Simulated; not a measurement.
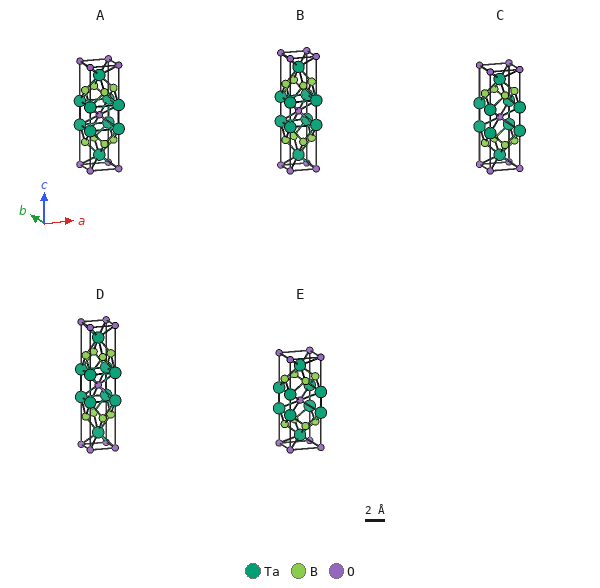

5 geometries from one relaxation of solid Ta₂B₂O (a generated structure, set up in I4/mmm) (coarse preliminary run), in shuffled order. The picture is a ball-and-stick view of the conventional cell (2 times the calculation's cell), seen slightly off an axis. Lengths and directions refer to the drawn axes.

The calculation used DFT PBE, scalar-relativistic, plane waves, PAW. (plane-wave cutoff 420 eV; k-point mesh 8 × 8 × 8; occupations gaussian; smearing width 0.1 eV; no spin polarisation; cell and atoms relaxed; force threshold 0.04 eV/Å; at most 70 steps)

Q: Order the frames from highest to lowest energy.

A: E, C, A, B, D. They are steps 0, 2, 3, 5, 15, at +5.025 eV per cell of the calculation, +2.447 eV per cell of the calculation, +1.518 eV per cell of the calculation, +0.442 eV per cell of the calculation relative to the last. After 11 accepted moves (15 points after the start) the energy has fallen by 5.025 eV per cell of the calculation. The largest force component goes from 4.3 to 0.0051 eV/Å. The pressure goes from 13.84 to −0.06 GPa. The line search rejected the trial step at point 7 of the run, counted from 0. At 3 points the geometry stayed and the basis and grid were re-selected for the new cell (energy shift of 0.238 eV per cell of the calculation at most each time). The largest moves relative to the cell, 0.027 Å, are those of Ta atoms. B and O stay in place. The drawn cell changes as follows: a = b 3.472 → 2.835 Å (−18.4 %), c 9.871 → 13.391 Å (+35.7 %); the volume changes by −9.6 %. Among the contacts that change: Ta–Ta 2.267 → 3.021 Å, Ta–Ta 3.472 → 2.835 Å, B–B 2.455 → 2.005 Å, O–Ta 2.704 → 2.510 Å. Among the angles between lasting bonds that change: Ta–B–Ta 104.9° → 75.3°, Ta–B–Ta 111.8° → 128.8°. The space group stays I4/mmm (No. 139). The run took 73 s on 1 thread of Arm Neoverse V2 (shared host), peak memory 0.37 GiB.
